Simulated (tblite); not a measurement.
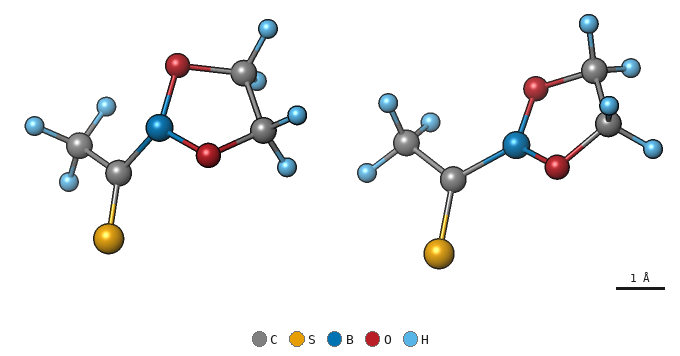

Two geometries of C4H7BO2S, drawn at one scale. One is the start of a relaxation, the other its converged end. The picture is a ball-and-stick view, seen at a tilt.

Level of theory: tblite 0.8.0, GFN2-xTB geometry optimisation, gas phase. 

Question: Which geometry has the lower energy?

Answer: The right one is the relaxed one. After 92 geometry steps the energy has fallen by 55.0 kcal/mol. The atom that moves furthest after the best rigid fit is an H atom (1.07 Å). By element the largest moves are H 1.07 Å, O 0.94 Å, B 0.84 Å, S 0.41 Å, C 0.31 Å. Among the contacts that change: C–S 1.441 → 1.632 Å, B–O 1.454 → 1.368 Å, B–O 1.442 → 1.358 Å, C–C 1.516 → 1.490 Å. Among the angles between lasting bonds that change: B–O–C 101.0° → 109.0°, C–B–O 118.9° → 124.9°, C–B–O 118.5° → 122.5°. Groups turn about C–C by about 20°. Cost: 0.6 s on 1 thread of Arm Neoverse V1 (shared host).
